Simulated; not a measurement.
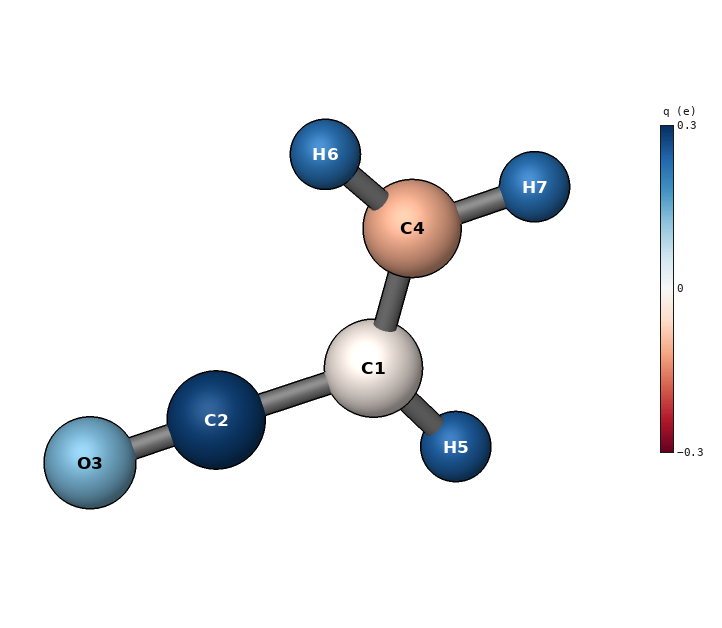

Atoms are coloured by their Mulliken charges. The species has charge +1 and is a spin singlet. The geometry was computed by an optimisation with PBE0-D4/def2-TZVP. No frequency run is at hand to confirm it as a minimum. Level of theory: RKS PBE0-D4/def2-TZVP.

List the Mulliken charges.

```
atom  value (e)
  C1      −0.02
  C2       0.28
  O3       0.14
  C4      −0.11
  H5       0.25
  H6       0.23
  H7       0.23
```

Mulliken values depend strongly on the basis set and can even reverse the polarity of a bond.

Time and hardware: the PBE0-D4/def2-TZVP run behind this (7 atoms in its input) took 61 s on 2 threads of Arm Neoverse V1. The host was shared with other jobs. The program was a development build.
